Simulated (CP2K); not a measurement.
# C2H6AlN (SMILES C=[CH][AlH][NH2]): PM6

What is the energy difference between two shapes of C2H6AlN at PM6? 

The calculation is run with CP2K 2026.2.

1 further run of the same task is left out (set aside as unsound or not needed).

## (1) The molecule

The species is C2H6AlN (10 atoms), meant as a singlet with charge 0. As SMILES, `C=[CH][AlH][NH2]`. Geometry: a GFN2-xTB relaxation, a rough one for these elements and not checked as a minimum. This is one conformer, not always the lowest.

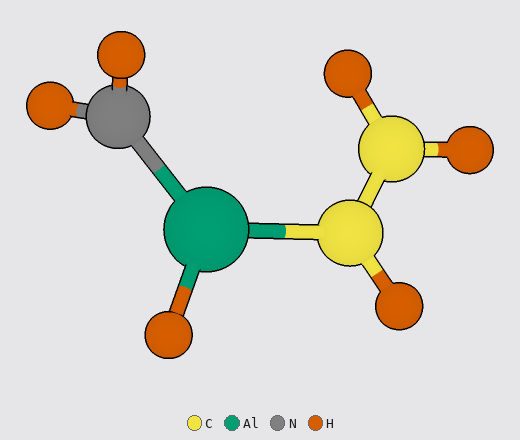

Viewed from a chosen angle; carbon yellow, aluminium teal, nitrogen grey, hydrogen orange.

## (2) The energy at PM6

File molecule.xyz:

```xyz
10

C     -1.141550     0.857450    -1.240460
C     -0.855130    -0.409180    -0.940460
Al     0.429330    -0.921980     0.487450
N      1.382620     0.193480     1.493380
H     -1.840150     1.147860    -2.016130
H     -0.677650     1.676350    -0.706810
H     -1.364410    -1.179330    -1.526220
H      0.610520    -2.432230     0.737710
H      1.195840     0.430570     2.461340
H      2.260560     0.637010     1.250200
```

File run.inp:

```
&GLOBAL
    PROJECT run
    RUN_TYPE ENERGY
    PRINT_LEVEL MEDIUM
&END GLOBAL

&FORCE_EVAL
    METHOD Quickstep
    &DFT
        &QS
            METHOD PM6
            EPS_DEFAULT 1.0E-10
            &SE
                &COULOMB
                    CUTOFF [angstrom] 50
                    RC_RANGE [angstrom] 0
                &END COULOMB
                &EXCHANGE
                    CUTOFF [angstrom] 50
                    RC_RANGE [angstrom] 0
                &END EXCHANGE
            &END SE
        &END QS
        &POISSON
            PERIODIC NONE
            POISSON_SOLVER ANALYTIC
        &END POISSON
        &SCF
            SCF_GUESS ATOMIC
            EPS_SCF 1.0E-06
            MAX_SCF 30
            &OT
                MINIMIZER DIIS
                PRECONDITIONER FULL_ALL
            &END OT
            &OUTER_SCF
                EPS_SCF 1.0E-06
                MAX_SCF 5
            &END OUTER_SCF
        &END SCF
        &PRINT
            &MOMENTS
                PERIODIC F
                REFERENCE COM
                MAX_MOMENT 1
            &END MOMENTS
            &MO_CUBES
                NLUMO 5
                NHOMO -1
                WRITE_CUBE F
            &END MO_CUBES
            &HIRSHFELD OFF
            &END HIRSHFELD
        &END PRINT
    &END DFT
    &SUBSYS
        &CELL
            ABC 20.1 20.1 20.5
            PERIODIC NONE
        &END CELL
        &TOPOLOGY
            COORD_FILE_NAME molecule.xyz
            COORD_FILE_FORMAT XYZ
            &CENTER_COORDINATES
            &END CENTER_COORDINATES
        &END TOPOLOGY
    &END SUBSYS
&END FORCE_EVAL
```

Launch:

```sh
$ OMP_NUM_THREADS=1 cp2k.psmp -i run.inp -o run.out
```

What it wrote:

```text
CP2K| version string:                                       CP2K version 2026.2
[...]
 GLOBAL| Method name                                                        CP2K
[...]
 GLOBAL| Run type                                                         ENERGY
[...]
                             - Atoms:                                         10
[...]
                             - Spherical basis functions:                     27
[...]
 Number of electrons:                                                         22
[...]
     1 OT DIIS     0.15E+00    0.0     0.25849380       -15.4664901968 -1.55E+01
[...]
    11 OT DIIS     0.15E+00    0.0     0.00000028       -20.4028663710 -9.55E-11
  *** SCF run converged in    11 steps ***
  Core-core repulsion energy [eV]:                           1144.53248570525784
  Core Hamiltonian energy [eV]:                              -903.86318830346249
  Two-electron integral energy [eV]:                        -1591.71905199478192
  Electronic energy [eV]:                                   -1699.72271430085357
  Total energy [eV]:                                         -555.19022859559561
  Atomic reference energy [eV]:                               557.62265391680876
  Heat of formation [kcal/mol]:                                56.09306491160167
[...]
 SE_DIPOLE| Moment [Debye]         -0.51040070      -0.30207199      -0.51292305
 SE_DIPOLE| Derivative [a.u.]       0.00000000       0.00000000       0.00000000
 *** WARNING in qs_scf_post_se.F:140 :: Printing of MO cube files not ***
 *** implemented for Semi-Empirical method.                           ***
 ENERGY| Total FORCE_EVAL ( QS ) energy [hartree]            -20.402866371010688
[...]
```

It took 0.8 s on 1 thread of Arm Neoverse N1, shared host; peak memory 0.14 GiB.

## (3) The distorted shape, same level

File molecule.xyz:

```xyz
10

C     -1.133228     0.859221    -1.346453
C     -0.954186    -0.532416    -0.834875
Al     0.396760    -0.894909     0.593146
N      1.523638     0.119678     1.472460
H     -1.894744     1.169234    -1.949205
H     -0.636236     1.651369    -0.708200
H     -1.239424    -1.097424    -1.466367
H      0.786996    -2.473698     0.683046
H      1.278342     0.530169     2.465016
H      2.255053     0.569368     1.156625
```

File calc.inp:

```
&GLOBAL
   PROJECT_NAME calc
   RUN_TYPE ENERGY
   PRINT_LEVEL MEDIUM
&END GLOBAL
&FORCE_EVAL
   METHOD QUICKSTEP
   &DFT
      CHARGE 0
      MULTIPLICITY 1
      &QS
         METHOD PM6
         EPS_DEFAULT 1.0E-10
         &SE
            &COULOMB
               CUTOFF [angstrom] 50
               RC_RANGE [angstrom] 0
            &END COULOMB
            &EXCHANGE
               CUTOFF [angstrom] 50
               RC_RANGE [angstrom] 0
            &END EXCHANGE
         &END SE
      &END QS
      &POISSON
         PERIODIC NONE
         POISSON_SOLVER ANALYTIC
      &END POISSON
      &SCF
         SCF_GUESS ATOMIC
         EPS_SCF 1.0E-06
         MAX_SCF 30
         &OT ON
            MINIMIZER DIIS
            PRECONDITIONER FULL_ALL
         &END OT
         &OUTER_SCF
            EPS_SCF 1.0E-06
            MAX_SCF 5
         &END OUTER_SCF
      &END SCF
      &PRINT
         &MOMENTS
            PERIODIC F
            REFERENCE COM
            MAX_MOMENT 1
         &END MOMENTS
         &MO_CUBES
            NLUMO 5
            NHOMO -1
            WRITE_CUBE F
         &END MO_CUBES
         &HIRSHFELD OFF
         &END HIRSHFELD
      &END PRINT
   &END DFT
   &SUBSYS
      &CELL
         ABC [angstrom] 20.1 20.1 20.4
         PERIODIC NONE
      &END CELL
      &TOPOLOGY
         COORD_FILE_NAME molecule.xyz
         COORD_FILE_FORMAT XYZ
         &CENTER_COORDINATES
         &END CENTER_COORDINATES
      &END TOPOLOGY
   &END SUBSYS
&END FORCE_EVAL
```

Launch:

```sh
$ OMP_NUM_THREADS=1 cp2k.psmp -i calc.inp > calc.out 2>&1
```

What it wrote:

```text
CP2K| version string:                                       CP2K version 2026.2
[...]
 GLOBAL| Method name                                                        CP2K
[...]
 GLOBAL| Run type                                                         ENERGY
[...]
                             - Atoms:                                         10
[...]
                             - Spherical basis functions:                     27
[...]
 Number of electrons:                                                         22
[...]
     1 OT DIIS     0.15E+00    0.0     0.25791188       -15.5690427986 -1.56E+01
[...]
     9 OT DIIS     0.15E+00    0.0     0.00000082       -20.3271701726 -7.63E-10
  *** SCF run converged in     9 steps ***
  Core-core repulsion energy [eV]:                           1133.07646954422262
  Core Hamiltonian energy [eV]:                              -901.41359671135808
  Two-electron integral energy [eV]:                        -1569.58660623210403
  Electronic energy [eV]:                                   -1686.20689982741010
  Total energy [eV]:                                         -553.13043028318737
  Atomic reference energy [eV]:                               557.62265391680876
  Heat of formation [kcal/mol]:                               103.59314618237946
[...]
 SE_DIPOLE| Moment [Debye]          0.12110540      -1.41597316      -1.06601941
 SE_DIPOLE| Derivative [a.u.]       0.00000000       0.00000000       0.00000000
 *** WARNING in qs_scf_post_se.F:140 :: Printing of MO cube files not ***
 *** implemented for Semi-Empirical method.                           ***
 ENERGY| Total FORCE_EVAL ( QS ) energy [hartree]            -20.327170172564244
[...]
```

Run time: 0.78 s. Hardware: 1 thread of Arm Neoverse N1, shared host; peak memory 0.14 GiB.

## (4) Summary of results

Level: PM6.

| quantity | value |
| --- | --- |
| first shape: total energy | -20.40287 Eh |
| first shape: dipole moment | 0.78 D |
| first shape: heat of formation | 56.1 kcal/mol |
| distorted shape: total energy | -20.32717 Eh |
| distorted shape: dipole moment | 1.78 D |
| distorted shape: heat of formation | 103.6 kcal/mol |
| energy change with the atoms displaced | 2.060 eV |

With the atoms displaced the energy rises by 2.06 eV (48 kcal/mol). The first shape isn't relaxed at this level, so the change isn't measured from a minimum.
